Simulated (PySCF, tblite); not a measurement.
# C6H10BNS2: geometry, infrared bands and NMR shifts

What infrared bands and NMR shifts should C6H10BNS2 (`C=C[C@H](C)NB1SC=CS1`) show?

Computed with tblite 0.8.0 and PySCF 2.14.0, with density-fitted response routines of our own, on a single molecule in the gas phase. Atoms are numbered from 0 throughout.

### 1 Starting geometry

20 atoms, charge 0, multiplicity 1; geometry from: force field or distance geometry start.

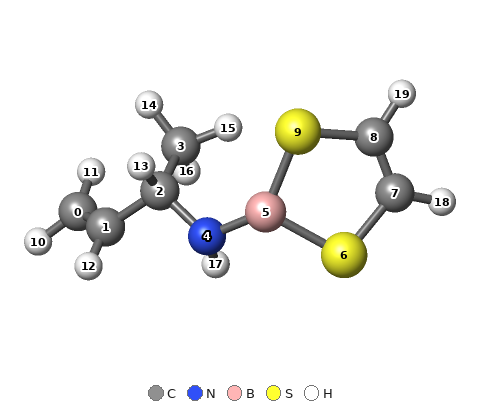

The starting geometry (carbon grey, nitrogen blue, boron pink, sulfur yellow, hydrogen white), atoms numbered.

### 2 Relaxing the molecule with GFN2-xTB

The job: settings as JSON, then the geometry in Å.

```
{"job": {"kind": "relax", "xc": "GFN2-xTB", "basis": "xTB"}, "charge": 0, "multiplicity": 1}
C     -3.267100    -0.018900    -0.824400
C     -2.342200    -0.932400    -0.663800
C     -1.080900    -0.711900     0.134100
C     -1.041100     0.787400     0.394600
N      0.000700    -1.146300    -0.695100
B      1.354500    -1.013800    -0.131000
S      2.914400    -0.839900    -1.222100
C      3.749600     0.489300    -0.415000
C      3.363800     0.751000     0.783400
S      2.059800    -0.257000     1.425700
H     -4.159500    -0.302200    -1.426800
H     -3.227700     0.980700    -0.407600
H     -2.483200    -1.896100    -1.092800
H     -1.183500    -1.317100     1.055800
H     -1.725600     1.066500     1.225600
H     -0.013200     1.054000     0.731500
H     -1.222200     1.362900    -0.539300
H     -0.077500    -0.686200    -1.627600
H      4.557400     1.063200    -0.921800
H      3.818300     1.577500     1.394300
```

Command:

```sh
> OMP_NUM_THREADS=1 python probes_run.py task.json out
```

The driver reads the jobs from task.json and runs them one after another.

Standard output:

```text
step      E/eV     max force
  0    -776.92076    3.134
  1    -777.30043    2.583
  2    -777.56130    1.551
  3    -777.82564    1.160
  4    -777.95248    1.384
  5    -778.03582    0.841
  6    -778.08579    0.595
  7    -778.13142    0.523
  8    -778.17872    0.471
  9    -778.22162    0.502
 10    -778.26401    0.483
 11    -778.29841    0.524
 12    -778.33122    0.505
 13    -778.35575    0.443
 14    -778.37732    0.345
 15    -778.39750    0.397
 16    -778.41812    0.492
 17    -778.43820    0.429
 18    -778.46254    0.277
 19    -778.47071    0.238
 20    -778.48182    0.237
 21    -778.49032    0.262
 22    -778.50272    0.284
 23    -778.51419    0.252
 24    -778.52399    0.198
 25    -778.53195    0.193
 26    -778.54128    0.241
 27    -778.55316    0.285
 28    -778.56571    0.270
 29    -778.57645    0.285
 30    -778.58560    0.227
 31    -778.59476    0.251
 32    -778.60485    0.255
 33    -778.61645    0.276
 34    -778.62482    0.209
 35    -778.63054    0.155
 36    -778.63493    0.155
 37    -778.64024    0.217
 38    -778.64628    0.257
 39    -778.65201    0.264
 40    -778.65631    0.169
 41    -778.65965    0.163
 42    -778.66276    0.173
 43    -778.66711    0.175
 44    -778.67146    0.211
 45    -778.67544    0.164
 46    -778.67866    0.154
 47    -778.68189    0.147
 48    -778.68608    0.207
 49    -778.69189    0.281
 50    -778.69883    0.266
 51    -778.70558    0.175
 52    -778.71091    0.149
 53    -778.71493    0.160
 54    -778.71852    0.170
 55    -778.72157    0.129
 56    -778.72377    0.138
 57    -778.72549    0.120
 58    -778.72695    0.115
 59    -778.72804    0.086
 60    -778.72870    0.065
 61    -778.72916    0.058
 62    -778.72959    0.068
 63    -778.73033    0.059
 64    -778.73093    0.065
 65    -778.73200    0.075
 66    -778.73320    0.093
 67    -778.73466    0.086
 68    -778.73609    0.083
 69    -778.73748    0.084
 70    -778.73884    0.110
 71    -778.74028    0.092
 72    -778.74171    0.091
 73    -778.74300    0.119
 74    -778.74413    0.093
 75    -778.74515    0.108
 76    -778.74596    0.078
 77    -778.74665    0.066
 78    -778.74722    0.059
 79    -778.74793    0.080
 80    -778.74854    0.073
 81    -778.74934    0.057
 82    -778.75002    0.060
 83    -778.75071    0.074
 84    -778.75151    0.086
 85    -778.75256    0.083
 86    -778.75369    0.078
 87    -778.75473    0.088
 88    -778.75574    0.096
 89    -778.75714    0.113
 90    -778.75825    0.076
 91    -778.75909    0.065
 92    -778.75965    0.049
 93    -778.76022    0.056
 94    -778.76098    0.066
 95    -778.76195    0.066
 96    -778.76288    0.072
 97    -778.76359    0.059
 98    -778.76429    0.061
 99    -778.76509    0.079
100    -778.76650    0.096
101    -778.76848    0.118
102    -778.77060    0.135
103    -778.77242    0.092
104    -778.77389    0.083
105    -778.77501    0.092
106    -778.77607    0.219
107    -778.77698    0.111
108    -778.77808    0.085
109    -778.77899    0.077
110    -778.78007    0.078
111    -778.78124    0.085
112    -778.78220    0.062
113    -778.78289    0.057
114    -778.78334    0.057
115    -778.78368    0.040
116    -778.78407    0.047
117    -778.78439    0.052
118    -778.78464    0.045
119    -778.78492    0.056
120    -778.78530    0.048
121    -778.78576    0.058
122    -778.78620    0.055
123    -778.78670    0.070
124    -778.78727    0.096
125    -778.78788    0.078
126    -778.78849    0.068
127    -778.78910    0.055
128    -778.78967    0.065
129    -778.79017    0.084
130    -778.79060    0.064
131    -778.79110    0.048
132    -778.79180    0.048
133    -778.79228    0.064
134    -778.79297    0.060
135    -778.79347    0.051
136    -778.79381    0.062
137    -778.79416    0.062
138    -778.79448    0.050
139    -778.79501    0.058
140    -778.79526    0.046
141    -778.79576    0.055
142    -778.79615    0.040
143    -778.79640    0.027
144    -778.79649    0.026
145    -778.79655    0.031
146    -778.79662    0.019
147    -778.79669    0.013
148    -778.79673    0.014
149    -778.79676    0.008
```

Step by step: (not every step is listed)

| step | energy from step 0 (eV) | largest force (eV/Å) |
| --- | --- | --- |
| 0 | 0.0000 | 3.1338 |
| 1 | -0.3797 | 2.5833 |
| 2 | -0.6405 | 1.5512 |
| 3 | -0.9049 | 1.1599 |
| 4 | -1.0317 | 1.3844 |
| 5 | -1.1151 | 0.8409 |
| 6 | -1.1650 | 0.5954 |
| 7 | -1.2107 | 0.5231 |
| 8 | -1.2580 | 0.4713 |
| 21 | -1.5696 | 0.2624 |
| 34 | -1.7041 | 0.2091 |
| 47 | -1.7611 | 0.1472 |
| 60 | -1.8079 | 0.0655 |
| 73 | -1.8222 | 0.1186 |
| 86 | -1.8329 | 0.0777 |
| 99 | -1.8443 | 0.0794 |
| 112 | -1.8614 | 0.0625 |
| 125 | -1.8671 | 0.0784 |
| 138 | -1.8737 | 0.0501 |
| 144 | -1.8757 | 0.0263 |
| 145 | -1.8758 | 0.0308 |
| 146 | -1.8759 | 0.0194 |
| 147 | -1.8759 | 0.0127 |
| 148 | -1.8760 | 0.0139 |
| 149 | -1.8760 | 0.0078 |

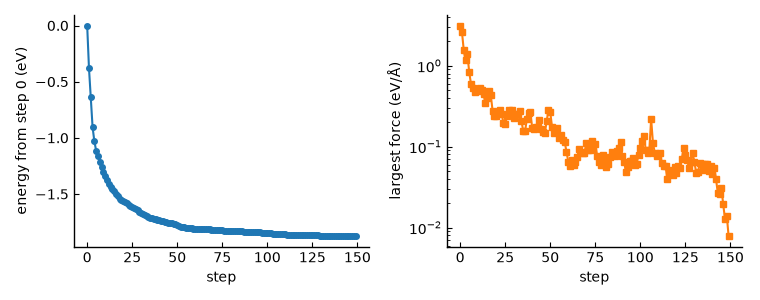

Energy and largest force along the relaxation.

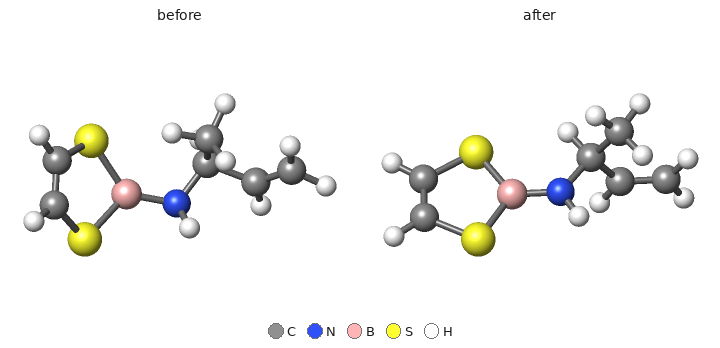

Before and after, at one scale.

Distances of close pairs at the start and the end, largest changes first:

| bond | before (Å) | after (Å) | change (Å) |
| --- | --- | --- | --- |
| B5–S6 | 1.912 | 1.819 | -0.093 |
| N4–B5 | 1.473 | 1.386 | -0.087 |
| B5–S9 | 1.869 | 1.819 | -0.051 |
| C8–H19 | 1.124 | 1.075 | -0.049 |
| C7–C8 | 1.286 | 1.332 | +0.046 |
| C7–H18 | 1.113 | 1.075 | -0.038 |
| C0–H10 | 1.113 | 1.077 | -0.037 |
| N4–H17 | 1.043 | 1.010 | -0.033 |

The next job starts from the end point, and lists it.

### 3 Infrared spectrum with GFN2-xTB

The job: settings as JSON, then the geometry in Å.

```
{"job": {"kind": "ir", "xc": "GFN2-xTB", "basis": "xTB"}, "charge": 0, "multiplicity": 1}
C     -3.188430    -0.988571    -0.684597
C     -1.893336    -1.020109    -0.435288
C     -1.056199     0.096848     0.132035
C     -1.804318     1.415167     0.310069
N      0.106260     0.295612    -0.727162
B      1.437437     0.079926    -0.408019
S      2.797913     0.360488    -1.582467
C      4.043246    -0.106495    -0.449278
C      3.695004    -0.485270     0.779671
S      2.004651    -0.502489     1.218715
H     -3.698228    -1.843577    -1.095006
H     -3.800093    -0.125917    -0.485842
H     -1.320555    -1.913003    -0.651940
H     -0.671728    -0.231073     1.107029
H     -2.623539     1.290483     1.011883
H     -1.123481     2.168265     0.699447
H     -2.199138     1.761801    -0.642540
H     -0.151367     0.613771    -1.650550
H      5.054188    -0.063343    -0.812130
H      4.386566    -0.791834     1.543543
```

Standard output:

```text
mode    cm-1     km/mol
  1      21.5      0.08
  2      48.6      0.05
  3      69.6      0.12
  4     109.7      0.07
  5     129.2      2.63
  6     232.7      0.70
  7     251.8      0.02
  8     300.7      0.06
  9     335.3      1.50
 10     366.6     12.35
 11     381.7      0.00
 12     397.9      5.30
 13     407.7      4.64
 14     526.5      3.12
 15     547.7      6.37
 16     585.4      0.92
 17     607.8     90.38
 18     677.4      9.71
 19     713.9     16.79
 20     749.3      0.53
 21     798.6      0.00
 22     802.2      1.60
 23     826.2     40.46
 24     875.2      6.27
 25     905.9     11.71
 26     943.4      9.83
 27    1011.5      7.49
 28    1023.5     13.74
 29    1060.5     17.51
 30    1089.6      0.22
 31    1125.7     40.59
 32    1145.5      3.88
 33    1199.9     29.56
 34    1231.5     10.19
 35    1287.3      0.40
 36    1299.3     12.96
 37    1316.4     52.35
 38    1396.5      8.58
 39    1412.4      1.83
 40    1436.6    455.43
 41    1494.3      2.34
 42    1495.9      2.94
 43    1577.7     37.60
 44    1716.7      9.72
 45    2905.0     29.18
 46    3033.0     23.87
 47    3043.1     24.00
 48    3053.5     10.24
 49    3055.3     41.06
 50    3111.4     19.55
 51    3117.3      0.40
 52    3128.5      9.36
 53    3135.5     35.32
 54    3437.4     11.48
```

The strongest bands and the atoms that carry them (share of the mass-weighted mode):

| cm⁻¹ | km/mol | atoms |
| --- | --- | --- |
| 608 | 90.4 | H17 72 %, N4 22 % |
| 826 | 40.5 | B5 37 % |
| 1126 | 40.6 | C2 33 %, N4 16 %, H14 12 %, H13 12 % |
| 1316 | 52.4 | H13 38 %, B5 17 %, H17 16 %, C2 10 % |
| 1437 | 455.4 | N4 44 %, B5 30 %, H17 14 % |
| 1578 | 37.6 | C8 48 %, C7 48 % |
| 3055 | 41.1 | H12 73 %, H14 18 % |
| 3136 | 35.3 | H11 65 %, H10 24 % |

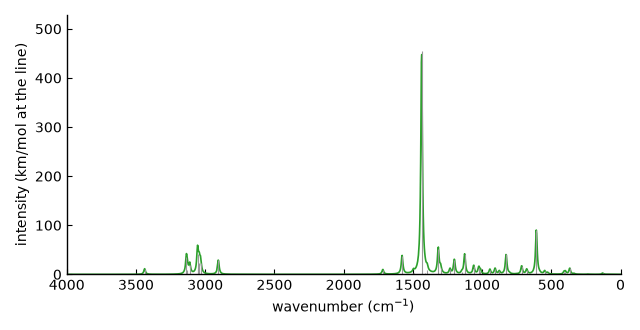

The infrared spectrum from these modes, unscaled. Lines are broadened to a width of 14 cm⁻¹ (Lorentzian).

### 4 Nuclear shieldings: PBE0/pcSseg-1

The job, as its differences from that of step 3:

```diff
@@ -1,2 +1,2 @@
-{"job": {"kind": "ir", "xc": "GFN2-xTB", "basis": "xTB"}, "charge": 0, "multiplicity": 1}
+{"job": {"kind": "nmr", "xc": "PBE0", "basis": "pcSseg-1"}, "charge": 0, "multiplicity": 1}
 C     -3.188430    -0.988571    -0.684597
```

With the program's defaults for keys left out, this is: GIAO PBE0/pcSseg-1 NMR shielding, non-relativistic, gas phase.

Standard output:

```text
coarse grid: 18112 points
cycle   1  E = -1109.8668384870  dE =  1.516e+00  |g| = 4.349e-01  |ddm| = 4.235e+00
cycle   2  E = -1109.8696377620  dE = -2.799e-03  |g| = 4.437e-01  |ddm| = 7.301e-01
cycle   3  E = -1109.9155140166  dE = -4.588e-02  |g| = 7.278e-02  |ddm| = 3.609e-01
cycle   4  E = -1109.9165347592  dE = -1.021e-03  |g| = 3.251e-02  |ddm| = 8.907e-02
cycle   5  E = -1109.9167548677  dE = -2.201e-04  |g| = 7.067e-03  |ddm| = 2.823e-02
cycle   6  E = -1109.9167649623  dE = -1.009e-05  |g| = 2.946e-03  |ddm| = 9.976e-03
cycle   7  E = -1109.9167669330  dE = -1.971e-06  |g| = 1.008e-03  |ddm| = 3.768e-03
final grid: 166664 points
cycle   8  E = -1109.9786674566  dE = -4.914e-05  |g| = 1.167e-02  |ddm| = 4.389e-02
cycle   9  E = -1109.9786390871  dE =  2.837e-05  |g| = 1.576e-02  |ddm| = 2.534e-02
cycle  10  E = -1109.9787013496  dE = -6.226e-05  |g| = 1.849e-03  |ddm| = 1.534e-02
cycle  11  E = -1109.9787021211  dE = -7.715e-07  |g| = 3.653e-04  |ddm| = 1.587e-03
cycle  12  E = -1109.9787021483  dE = -2.726e-08  |g| = 1.594e-04  |ddm| = 4.764e-04
cycle  13  E = -1109.9787021549  dE = -6.564e-09  |g| = 3.819e-05  |ddm| = 1.892e-04
cycle  14  E = -1109.9787021553  dE = -3.738e-10  |g| = 8.707e-06  |ddm| = 4.371e-05
converged SCF energy = -1109.9787021553

GIAO shielding tensors (ppm)
atom      isotropic    diamagn.    paramagn.     s11        s22        s33       span
  0 C       67.585     252.990    -185.405    -43.763     75.199    171.318    215.081
  1 C       35.097     256.155    -221.058    -84.453     45.709    144.033    228.486
  2 C      128.035     243.477    -115.442    112.724    122.905    148.476     35.752
  3 C      166.110     247.578     -81.468    152.993    161.240    184.097     31.104
  4 N      146.722     323.784    -177.062     74.326    178.591    187.249    112.924
  5 B       59.346     193.333    -133.987     34.365     56.200     87.474     53.109
  6 S      438.719    1058.972    -620.253    323.444    480.784    511.930    188.486
  7 C       57.589     260.282    -202.692    -36.203     78.103    130.868    167.072
  8 C       58.942     260.494    -201.552    -35.518     80.820    131.525    167.044
  9 S      447.936    1059.824    -611.888    331.828    499.543    512.439    180.611
 10 H       26.281      28.011      -1.730     23.691     25.013     30.140      6.449
 11 H       26.343      31.134      -4.791     22.884     24.711     31.435      8.551
 12 H       25.309      32.486      -7.177     21.933     23.997     29.998      8.066
 13 H       27.893      33.070      -5.178     22.989     28.463     32.226      9.238
 14 H       30.206      30.318      -0.113     25.830     27.439     37.348     11.517
 15 H       30.160      30.291      -0.131     25.632     29.710     35.137      9.505
 16 H       30.684      31.333      -0.649     28.015     28.223     35.814      7.799
 17 H       28.558      34.617      -6.059     21.318     31.450     32.907     11.590
 18 H       25.501      28.367      -2.866     21.538     25.828     29.138      7.600
 19 H       25.495      29.250      -3.754     21.502     25.928     29.056      7.554
```

Wall time 93 s (1 thread of Arm Neoverse N1, shared host); peak memory 1.1 GiB.

Shifts follow as δ = σ(reference) − σ, with reference shieldings (ppm) from runs at the same level and on the same kind of geometry: 1H TMS 31.72, 13C TMS 186.9, 15N NH3 267.7, 11B BF3·OEt2 100.1, 33S CS2 504. The references are single molecules in the gas phase, so shifts against H2O, NH3, PH3, H3PO4 or CFCl3 are not on the usual liquid scales and can be off by tens of ppm. Atoms listed in one row are averaged.

| atoms | environment | σ (ppm) | δ (ppm) | δ scaled to CDCl3 |
| --- | --- | --- | --- | --- |
| C1 | alkene CH | 35.1 | 151.8 | 146.3 |
| C7, C8 | alkene CH | 58.3 | 128.7 | 119.2 |
| C0 | terminal =CH2 carbon | 67.6 | 119.3 | 114.6 |
| C2 | allylic sp3 CH bonded to N | 128.0 | 58.9 | 55.6 |
| C3 | methyl carbon | 166.1 | 20.8 | 18.4 |
| H12 | hydrogen on an alkene CH | 25.31 | 6.41 | 6.15 |
| H18, H19 | hydrogen on an alkene CH | 25.50 | 6.22 | 5.97 |
| H10 | hydrogen on a terminal =CH2 carbon | 26.28 | 5.44 | 5.23 |
| H11 | hydrogen on a terminal =CH2 carbon | 26.34 | 5.37 | 5.17 |
| H13 | hydrogen on an allylic sp3 CH bonded to N | 27.89 | 3.82 | 3.71 |
| H17 | hydrogen on a nitrogen bonded to C, B | 28.56 | 3.16 | – |
| H14, H15, H16 | hydrogen on a methyl carbon | 30.35 | 1.37 | 1.39 |
| N4 | nitrogen bonded to C, B, H | 146.7 | 121.0 | – |
| B5 | boron bonded to N, 2 S, in a 5-membered ring | 59.3 | 40.7 | – |
| S6, S9 | sulfur bonded to C, B, in a 5-membered ring | 443 | 60 | – |

The scaled column applies a straight-line fit of computed shieldings to shifts measured in CDCl3, with any fitted terms for Cl, Br or S neighbours (root-mean-square error 0.16 ppm for H, 1.9 ppm for C).

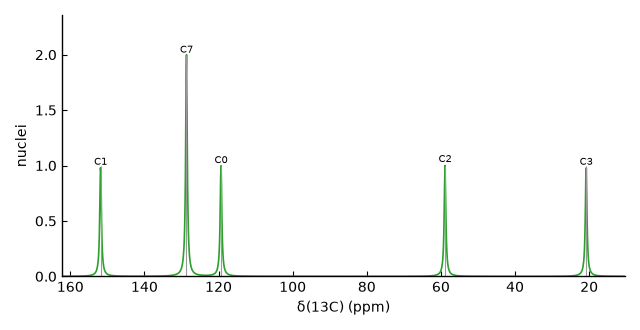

13C lines at the computed shifts, without couplings. Lines are broadened to a width of 0.52 ppm (Lorentzian).

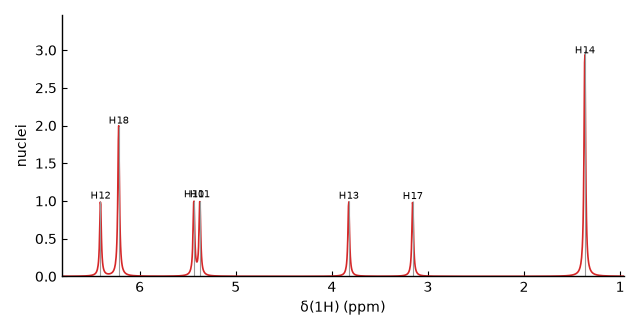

1H lines at the computed shifts, without couplings. Lines are broadened to a width of 0.02 ppm (Lorentzian).

The run also stored atomic charges by several schemes (e):

| atoms | Mulliken | IAO | Hirshfeld | ESP fit |
| --- | --- | --- | --- | --- |
| C0 | -0.14 | -0.32 | -0.10 | -0.38 |
| C1 | -0.18 | -0.14 | -0.04 | -0.33 |
| C2 | -0.14 | 0.01 | 0.03 | 0.59 |
| C3 | -0.20 | -0.43 | -0.12 | -0.59 |
| N4 | -0.48 | -0.39 | -0.18 | -0.77 |
| B5 | 0.50 | -0.05 | 0.08 | 0.33 |
| S6, S9 | -0.13 | 0.13 | -0.02 | -0.15 |
| C7, C8 | -0.22 | -0.29 | -0.08 | -0.22 |

IAO charges:

C0 -0.32; C1 -0.14; C2 0.01; C3 -0.43; N4 -0.39; B5 -0.05; S6 0.13; C7 -0.29; C8 -0.29; S9 0.12; H10 0.16; H11 0.15; H12 0.15; H13 0.15; H14 0.15; H15 0.15; H16 0.14; H17 0.27; H18 0.18; H19 0.18

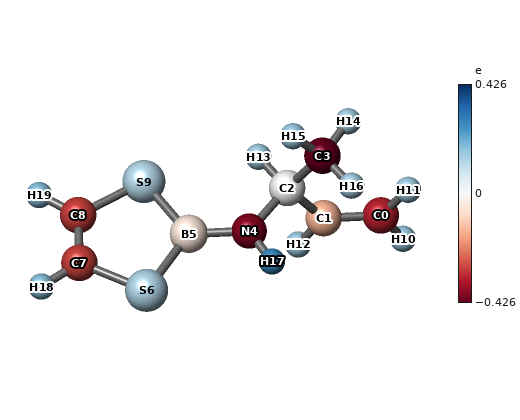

IAO charges, as colours on the atoms.

Mayer bond orders: C0–C1 1.99, C1–C2 1.00, C2–C3 1.06, C2–N4 0.92, N4–B5 1.26, B5–S6 1.02, S6–C7 1.11, C7–C8 1.78, C8–S9 1.11, S9–B5 1.02.

Ring of atoms B5, S6, C7, C8, S9: NICS(0) -7.8, NICS(1) -5.9, NICS(1)zz -8.9 ppm (means of both faces).

### 5 What came out

```
                                                               quantity                                         value
                              strongest single infrared mode (GFN2-xTB)                         1437 cm⁻¹, 455 km/mol
                                           zero-point energy (GFN2-xTB)                                 95.7 kcal/mol
13C shifts against TMS (PBE0/pcSseg-1, means over atoms taken as alike)           151.8, 128.7, 119.3, 58.9, 20.8 ppm
 1H shifts against TMS (PBE0/pcSseg-1, means over atoms taken as alike)  6.41, 6.22, 5.44, 5.37, 3.82, 3.16, 1.37 ppm
                                 15N shifts against NH3 (PBE0/pcSseg-1)                                     121.0 ppm
                            11B shifts against BF3·OEt2 (PBE0/pcSseg-1)                                      40.7 ppm
33S shifts against CS2 (PBE0/pcSseg-1, means over atoms taken as alike)                                        60 ppm
```

**Reading.** Relaxing lowered the energy by 1.876 eV in 149 steps; the close pair that moved most is B5–S6, from 1.912 to 1.819 Å. All 54 modes are real, so the xTB geometry is a minimum. The strongest single mode, at 1437 cm⁻¹, moves mainly N4 and B5. Unscaled tight-binding wavenumbers are off by several per cent, some by more. Its intensities can rank the bands wrongly. At PBE0/pcSseg-1: Shielding is most anisotropic at C1 (span 228 ppm, paramagnetic term -221 ppm).
